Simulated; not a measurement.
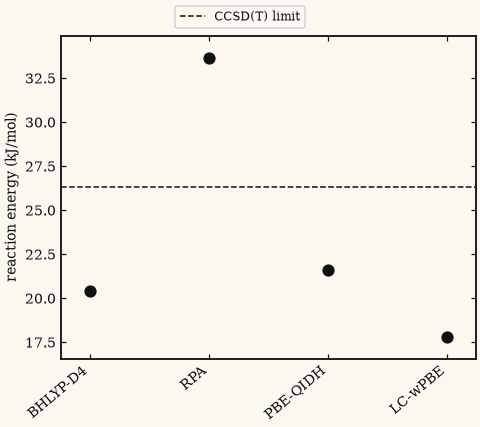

Electronic reaction energy of CH₇NSiZn (C[SiH2][NH][ZnH]) + SiH₃Cl ([SiH3]Cl) → ZnSiH₃Cl (Cl[SiH2][ZnH]) + CH₇NSi (C[SiH2]N) (SMILES in brackets) at several levels (functionals in def2-TZVPP unless a basis is named), isolated molecules at PBE0-D4 triple-zeta geometries, minima by their frequencies, no zero-point or thermal terms. The line is frozen-core CCSD(T) at the basis limit (MP2 extrapolated from triple and quadruple zeta, plus CCSD(T) less MP2 in a smaller set). Choice of cores on heavy atoms: Zn/Cu 3s3p. RPA and PBE-QIDH hold a correlation term that converges slowly with the basis, so part of the distance to the limit is basis error. No dispersion term is added to PBE-QIDH and LC-wPBE.

### What do zero-point energy and temperature add?

Zero-point change 5.4 kJ/mol; at 298.15 K and 1 bar the CCSD(T) limit plus thermal terms gives an enthalpy of reaction of 32.9 and a free energy of 27.9 kJ/mol (harmonic PBE0-D4 modes, ideal gas).

### Give the values.

| level | kJ/mol | less CCSD(T) limit |
| --- | --- | --- |
| BHLYP-D4 | 20.4 | −5.9 |
| RPA | 33.6 | 7.3 |
| PBE-QIDH | 21.6 | −4.7 |
| LC-wPBE | 17.8 | −8.5 |
| CCSD(T) limit | 26.3 | 0.0 |

Known limits of this run: no scalar relativity up to krypton; one conformer of each flexible molecule.
